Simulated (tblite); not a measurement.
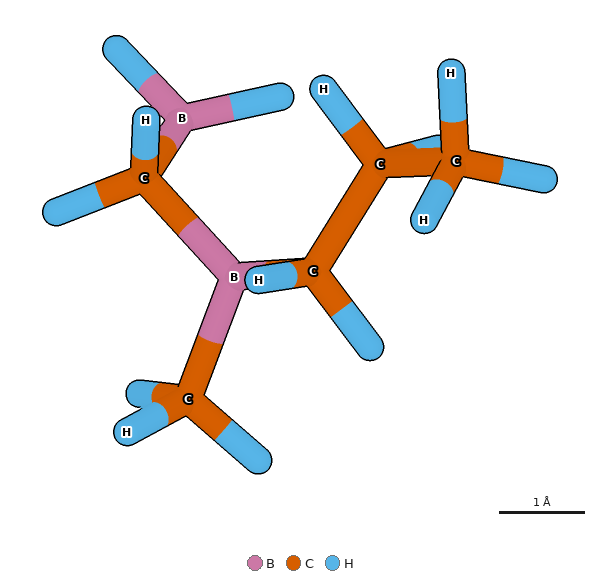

*The structure as given in the input (stick view, seen at a tilt).*

Bond lengths as drawn: B–C 1.58 to 1.61 Å, B–H 1.19 to 1.20 Å, C–C 1.50 to 1.53 Å and C–H 1.09 to 1.13 Å.

C₅H₁₄B₂: geometry relaxation (part 1 of 3)

The run: geometry relaxation of C₅H₁₄B₂, SMILES BCB(C)CCC. Method and program: GFN2-xTB geometry optimisation, gas phase (tblite 0.8.0).

It belongs to a series of runs on one base structure; here: constitutional isomer.

**Output**
```
step      E/eV     max force
  0    -550.94178    2.794
  1    -551.29388    2.052
  2    -551.59586    1.047
  3    -551.67563    0.570
  4    -551.72112    0.363
  5    -551.73953    0.301
  6    -551.75748    0.265
  7    -551.77029    0.246
  8    -551.78018    0.225
  9    -551.78757    0.203
 10    -551.79443    0.243
 11    -551.80002    0.212
 12    -551.80378    0.131
 13    -551.80647    0.122
 14    -551.80950    0.129
 15    -551.81339    0.198
 16    -551.81754    0.183
 17    -551.82123    0.118
 18    -551.82443    0.130
 19    -551.82748    0.153
 20    -551.83066    0.163
 21    -551.83402    0.140
 22    -551.83812    0.172
 23    -551.84400    0.252
 24    -551.85169    0.278
 25    -551.85979    0.258
 26    -551.86711    0.187
 27    -551.87388    0.213
 28    -551.88237    0.265
 29    -551.89111    0.268
 30    -551.89591    0.274
 31    -551.90077    0.267
 32    -551.90552    0.164
 33    -551.91054    0.132
 34    -551.91521    0.165
 35    -551.91890    0.118
 36    -551.92160    0.109
 37    -551.92463    0.105
 38    -551.92870    0.177
 39    -551.93239    0.181
 40    -551.93470    0.118
 41    -551.93610    0.070
 42    -551.93736    0.072
 43    -551.93862    0.079
 44    -551.93957    0.080
 45    -551.94027    0.076
 46    -551.94085    0.069
 47    -551.94165    0.065
 48    -551.94241    0.081
 49    -551.94329    0.084
 50    -551.94417    0.074
 51    -551.94523    0.072
 52    -551.94652    0.096
 53    -551.94809    0.123
 54    -551.94985    0.118
 55    -551.95168    0.089
 56    -551.95337    0.088
 57    -551.95475    0.088
 58    -551.95595    0.084
 59    -551.95742    0.142
 60    -551.95920    0.119
 61    -551.96215    0.105
 62    -551.96472    0.104
 63    -551.96599    0.124
 64    -551.96825    0.162
 65    -551.97105    0.190
 66    -551.97398    0.147
 67    -551.97562    0.258
 68    -551.97819    0.163
 69    -551.98060    0.098
 70    -551.98433    0.138
 71    -551.98656    0.110
 72    -551.98910    0.152
 73    -551.99058    0.078
 74    -551.99162    0.071
 75    -551.99238    0.076
 76    -551.99351    0.068
 77    -551.99429    0.069
 78    -551.99499    0.062
 79    -551.99553    0.047
 80    -551.99606    0.040
 81    -551.99657    0.035
 82    -551.99692    0.044
 83    -551.99723    0.037
 84    -551.99755    0.041
 85    -551.99791    0.034
 86    -551.99819    0.027
 87    -551.99840    0.036
 88    -551.99858    0.031
 89    -551.99877    0.031
 90    -551.99891    0.021
 91    -551.99900    0.017
 92    -551.99907    0.017
 93    -551.99915    0.018
 94    -551.99923    0.019
 95    -551.99934    0.024
 96    -551.99947    0.029
 97    -551.99964    0.031
 98    -551.99987    0.030
 99    -552.00012    0.028
100    -552.00032    0.026
101    -552.00047    0.022
102    -552.00061    0.022
103    -552.00077    0.023
104    -552.00090    0.025
105    -552.00098    0.023
106    -552.00103    0.016
107    -552.00107    0.013
108    -552.00112    0.015
109    -552.00116    0.018
110    -552.00119    0.018
111    -552.00124    0.016
112    -552.00132    0.020
113    -552.00143    0.022
114    -552.00153    0.022
115    -552.00162    0.021
116    -552.00170    0.022
117    -552.00180    0.023
118    -552.00191    0.025
119    -552.00201    0.023
120    -552.00209    0.021
121    -552.00217    0.021
122    -552.00228    0.023
123    -552.00244    0.025
124    -552.00261    0.027
125    -552.00277    0.024
126    -552.00290    0.021
127    -552.00300    0.021
128    -552.00311    0.029
129    -552.00325    0.020
130    -552.00337    0.028
131    -552.00351    0.025
132    -552.00369    0.027
133    -552.00395    0.027
134    -552.00428    0.034
135    -552.00468    0.058
136    -552.00483    0.063
137    -552.00536    0.039
138    -552.00577    0.043
139    -552.00617    0.045
140    -552.00660    0.050
141    -552.00696    0.036
142    -552.00719    0.034
143    -552.00736    0.034
144    -552.00748    0.033
145    -552.00763    0.022
146    -552.00772    0.046
147    -552.00782    0.038
148    -552.00791    0.032
149    -552.00800    0.030
150    -552.00813    0.024
151    -552.00826    0.029
152    -552.00846    0.038
153    -552.00869    0.033
154    -552.00890    0.026
155    -552.00907    0.029
156    -552.00920    0.055
157    -552.00945    0.046
158    -552.00977    0.033
159    -552.01046    0.032
160    -552.01073    0.035
161    -552.01132    0.047
162    -552.01168    0.079
163    -552.01261    0.071
164    -552.01328    0.056
165    -552.01385    0.049
166    -552.01419    0.034
167    -552.01447    0.029
168    -552.01478    0.029
169    -552.01506    0.029
170    -552.01531    0.032
171    -552.01549    0.036
172    -552.01565    0.037
173    -552.01581    0.030
174    -552.01603    0.043
175    -552.01624    0.030
176    -552.01644    0.031
177    -552.01656    0.032
178    -552.01670    0.027
179    -552.01700    0.033
180    -552.01722    0.042
181    -552.01752    0.040
182    -552.01783    0.042
183    -552.01814    0.034
184    -552.01837    0.026
185    -552.01853    0.030
186    -552.01864    0.022
187    -552.01871    0.017
188    -552.01876    0.016
189    -552.01881    0.018
190    -552.01886    0.017
191    -552.01891    0.017
192    -552.01895    0.014
193    -552.01899    0.012
194    -552.01903    0.012
195    -552.01907    0.012
196    -552.01912    0.013
197    -552.01918    0.015
198    -552.01924    0.020
199    -552.01931    0.021
200    -552.01938    0.020
201    -552.01947    0.016
202    -552.01955    0.017
203    -552.01961    0.013
204    -552.01965    0.012
205    -552.01968    0.014
206    -552.01973    0.013
207    -552.01978    0.016
208    -552.01982    0.017
209    -552.01985    0.017
210    -552.01988    0.012
211    -552.01991    0.016
212    -552.01994    0.013
213    -552.01998    0.012
214    -552.02000    0.014
215    -552.02003    0.012
216    -552.02007    0.012
217    -552.02011    0.015
218    -552.02016    0.015
219    -552.02022    0.020
220    -552.02029    0.023
221    -552.02038    0.028
222    -552.02048    0.024
223    -552.02058    0.023
224    -552.02067    0.019
225    -552.02074    0.020
226    -552.02081    0.018
227    -552.02087    0.015
228    -552.02091    0.010
```

**Trajectory as extended XYZ (Å, eV, eV/Å), 23 of the 229 frames kept, from step=0 to step=228**
```
21
Properties=species:S:1:pos:R:3:forces:R:3 step=0 energy=-550.94178
B    -2.0946    1.8085   -0.2552    1.1920   1.4060   1.6890
C    -1.6358    0.6617    0.7354    0.1840  -0.7520  -0.6390
B    -0.8759   -0.4498   -0.1481   -0.8640  -1.2170   2.3620
C    -1.7769   -1.7332   -0.4375   -0.3390   0.0770  -0.3410
C     0.6674   -0.7428    0.0572   -0.5270  -0.5540  -0.9560
C     1.5189    0.4817   -0.0586    1.1270   1.2180   0.0040
C     3.0014    0.1753    0.1363    0.9020   0.4100   1.4400
H    -2.7790    2.6500    0.2599   -0.2300  -0.5240  -0.8090
H    -1.2683    2.1650   -1.0296   -0.6460  -0.2100  -0.2430
H    -0.9019    1.0189    1.4885   -0.6980   0.1990  -0.4930
H    -2.5061    0.2274    1.2797    0.6490   0.3590  -0.2690
H    -2.8168   -1.3989   -0.6456    0.5930  -0.6310  -0.1470
H    -1.8382   -2.4108    0.4503    0.1770   0.6690  -0.7010
H    -1.3513   -2.3256   -1.2634   -0.5830   0.0730   0.2570
H     0.9874   -1.5269   -0.6726    0.1130   0.5450   0.4940
H     0.7927   -1.1873    1.0626   -0.0720   0.1990  -0.4010
H     1.2579    1.2368    0.7173   -0.2390  -0.5020  -0.5060
H     1.4627    0.9912   -1.0413   -0.5020  -0.3280   0.4340
H     3.1498   -0.7706    0.7107   -0.0470   0.7240  -0.5180
H     3.4436    1.0115    0.7603   -0.1540  -0.9720  -0.7230
H     3.5541    0.1350   -0.7975   -0.0370  -0.1880   0.0660
21
Properties=species:S:1:pos:R:3:forces:R:3 step=10 energy=-551.79443
B    -1.9561    1.9150   -0.1265   -0.0140  -0.0580  -0.0650
C    -1.6132    0.6519    0.7440    0.0160  -0.0090  -0.0720
B    -0.9103   -0.5587    0.0186    0.1530  -0.0590   0.1800
C    -1.8100   -1.7687   -0.4561    0.0350   0.0690   0.0170
C     0.6701   -0.7450    0.0407    0.0180   0.0740   0.0240
C     1.5498    0.5124   -0.0505   -0.1310  -0.0800   0.0210
C     3.0369    0.1996    0.1651   -0.0740  -0.0140  -0.0540
H    -2.8390    2.6173    0.1863   -0.0210   0.0030  -0.0110
H    -1.3225    2.1846   -1.0729    0.0320   0.0230   0.0310
H    -0.9452    1.0903    1.4986   -0.0490  -0.0830  -0.0390
H    -2.5029    0.3074    1.2775    0.0470   0.0970   0.0340
H    -2.8268   -1.4833   -0.7069   -0.0840   0.0210   0.0070
H    -1.8733   -2.4473    0.3968   -0.0550  -0.0650  -0.0600
H    -1.4144   -2.3468   -1.2868    0.0780   0.0080   0.0060
H     1.0299   -1.4746   -0.6917   -0.0610   0.0580   0.0460
H     0.8538   -1.1916    1.0315    0.0340  -0.0290  -0.1480
H     1.2083    1.2275    0.7000    0.0620   0.0090   0.0200
H     1.4027    0.9803   -1.0265    0.0350  -0.0080   0.0500
H     3.1599   -0.7303    0.7116   -0.0200  -0.0560   0.0850
H     3.5289    0.9805    0.7344    0.0240   0.1380   0.0100
H     3.5645    0.0965   -0.7783   -0.0250  -0.0390  -0.0810
21
Properties=species:S:1:pos:R:3:forces:R:3 step=21 energy=-551.83402
B    -1.9366    1.9013   -0.1476   -0.0640  -0.0150  -0.0430
C    -1.6148    0.6597    0.7554    0.0560  -0.0430   0.0220
B    -0.9154   -0.5865    0.0999    0.1100  -0.0220   0.0060
C    -1.8063   -1.7803   -0.4289   -0.0340   0.0240  -0.0560
C     0.6647   -0.7505    0.0594    0.0690   0.0140  -0.0370
C     1.5316    0.5105   -0.0179    0.0120   0.0730   0.0100
C     3.0200    0.2029    0.1602    0.0470  -0.0120   0.0170
H    -2.8554    2.5726    0.1228   -0.0540   0.0450  -0.0250
H    -1.2760    2.2018   -1.0631    0.0950  -0.0360   0.0070
H    -0.9257    1.0988    1.4848   -0.0260   0.0370   0.0670
H    -2.5122    0.3681    1.3039    0.0370  -0.0070   0.0400
H    -2.8017   -1.4569   -0.7177   -0.1030   0.0090  -0.0110
H    -1.9425   -2.5400    0.3422    0.0560   0.0570   0.0120
H    -1.3634   -2.2866   -1.2826    0.0230  -0.0570  -0.0200
H     0.9829   -1.4212   -0.7430   -0.0270  -0.0170  -0.0050
H     0.9374   -1.2689    0.9893   -0.0830  -0.0060  -0.0250
H     1.2274    1.2254    0.7459   -0.0840  -0.0290   0.1080
H     1.3836    0.9986   -0.9808   -0.0760   0.0190  -0.0350
H     3.1582   -0.6786    0.7809    0.0180  -0.0070   0.0750
H     3.5342    1.0323    0.6411    0.0220   0.0240  -0.0720
H     3.5013    0.0145   -0.7953    0.0050  -0.0490  -0.0360
21
Properties=species:S:1:pos:R:3:forces:R:3 step=31 energy=-551.90077
B    -1.9042    1.8391   -0.1819   -0.0200  -0.0360   0.0260
C    -1.5984    0.6711    0.8231    0.0330  -0.0730   0.0480
B    -0.9125   -0.5827    0.1509    0.0460   0.0080  -0.0430
C    -1.8008   -1.7415   -0.4502   -0.0410   0.0060   0.0330
C     0.6566   -0.7756    0.0354    0.0930   0.1360   0.0120
C     1.4948    0.5042    0.0721    0.1380   0.1580   0.0170
C     2.9915    0.2259    0.1427    0.1430  -0.1170   0.0020
H    -2.8952    2.4615   -0.1129    0.0220  -0.0620  -0.0250
H    -1.0937    2.1281   -0.9750   -0.0430   0.0520  -0.0140
H    -0.9167    1.1702    1.5204    0.1230  -0.0950  -0.0190
H    -2.4682    0.3828    1.4135   -0.1080   0.0250  -0.0990
H    -2.7914   -1.4070   -0.7465   -0.0340  -0.0400  -0.0580
H    -1.9488   -2.5261    0.2917   -0.0050   0.0010   0.0330
H    -1.3166   -2.2192   -1.3014   -0.1380   0.0050   0.0030
H     0.9238   -1.3417   -0.8647   -0.0080   0.0570   0.1070
H     0.9661   -1.4084    0.8788   -0.0250   0.0390  -0.0520
H     1.2132    1.1033    0.9384   -0.0190   0.0100   0.0620
H     1.2833    1.1014   -0.8156   -0.0300   0.0060  -0.0180
H     3.1934   -0.4546    0.9695    0.0870   0.0490   0.0050
H     3.5793    1.1371    0.2956   -0.2140  -0.1490  -0.0560
H     3.3356   -0.2510   -0.7750   -0.0010   0.0200   0.0380
21
Properties=species:S:1:pos:R:3:forces:R:3 step=41 energy=-551.93610
B    -1.8878    1.8165   -0.1894    0.0240   0.0070   0.0170
C    -1.5856    0.6634    0.8319   -0.0240  -0.0220  -0.0220
B    -0.9195   -0.5794    0.1262   -0.0040   0.0110  -0.0690
C    -1.8290   -1.7320   -0.4614    0.0020  -0.0140   0.0230
C     0.6536   -0.7442    0.0306    0.0380   0.0250   0.0070
C     1.5053    0.5235    0.1132    0.0570   0.0410   0.0020
C     2.9988    0.2156    0.1394    0.0310   0.0040   0.0000
H    -2.9192    2.3710   -0.1844   -0.0020  -0.0330  -0.0340
H    -1.0656    2.1426   -0.9549   -0.0060   0.0600   0.0070
H    -0.8682    1.0890    1.5392   -0.0530   0.0090  -0.0090
H    -2.4829    0.3931    1.3877    0.0110  -0.0200   0.0300
H    -2.8278   -1.4062   -0.7467    0.0310   0.0130   0.0430
H    -1.9565   -2.4945    0.3088   -0.0380  -0.0190  -0.0270
H    -1.3832   -2.2345   -1.3188   -0.0200   0.0070   0.0370
H     0.9416   -1.2820   -0.8770   -0.0070  -0.0320   0.0280
H     0.9523   -1.3937    0.8627   -0.0180  -0.0430  -0.0210
H     1.2509    1.0930    1.0090   -0.0020  -0.0170   0.0190
H     1.2869    1.1577   -0.7469    0.0000   0.0100  -0.0150
H     3.2585   -0.3829    1.0118   -0.0310   0.0260  -0.0030
H     3.5709    1.1414    0.1758    0.0310  -0.0460  -0.0070
H     3.2974   -0.3404   -0.7480   -0.0220   0.0330  -0.0050
21
Properties=species:S:1:pos:R:3:forces:R:3 step=52 energy=-551.94652
B    -1.8898    1.8045   -0.2020   -0.0020   0.0590   0.0240
C    -1.5877    0.6543    0.8263   -0.0240   0.0800  -0.0480
B    -0.9092   -0.5828    0.1194   -0.0450   0.0400  -0.0200
C    -1.8385   -1.7331   -0.4444    0.0120   0.0160  -0.0030
C     0.6635   -0.7312    0.0189   -0.0210  -0.0300   0.0200
C     1.5177    0.5346    0.1328    0.0150  -0.0070  -0.0050
C     3.0077    0.2155    0.1330    0.0590  -0.0220  -0.0130
H    -2.9554    2.2890   -0.2772    0.0130  -0.0810  -0.0160
H    -1.0406    2.2253   -0.8930   -0.0190  -0.0330   0.0680
H    -0.8803    1.0854    1.5399   -0.0370  -0.0210  -0.0130
H    -2.4875    0.3655    1.3710    0.0390   0.0180  -0.0100
H    -2.8290   -1.3707   -0.7136    0.0060  -0.0310   0.0060
H    -1.9862   -2.5020    0.3156    0.0070   0.0340   0.0010
H    -1.4184   -2.2396   -1.3111    0.0000  -0.0060   0.0020
H     0.9596   -1.2629   -0.8890   -0.0130   0.0140  -0.0280
H     0.9420   -1.4042    0.8390    0.0600  -0.0070   0.0320
H     1.2747    1.0723    1.0502   -0.0190   0.0060   0.0210
H     1.2922    1.1972   -0.7036   -0.0120  -0.0110  -0.0210
H     3.2802   -0.3454    1.0244   -0.0030  -0.0390   0.0060
H     3.6044    1.1247    0.1110   -0.0200   0.0420   0.0200
H     3.2716   -0.3793   -0.7386    0.0030  -0.0200  -0.0230
```

Cost: the GFN2-xTB geometry optimisation behind this (21 atoms in its input) took 2.4 s of wall time on one thread of Arm Neoverse N1, with a peak memory of 0.18 GiB. The host was shared, so the time is rough.
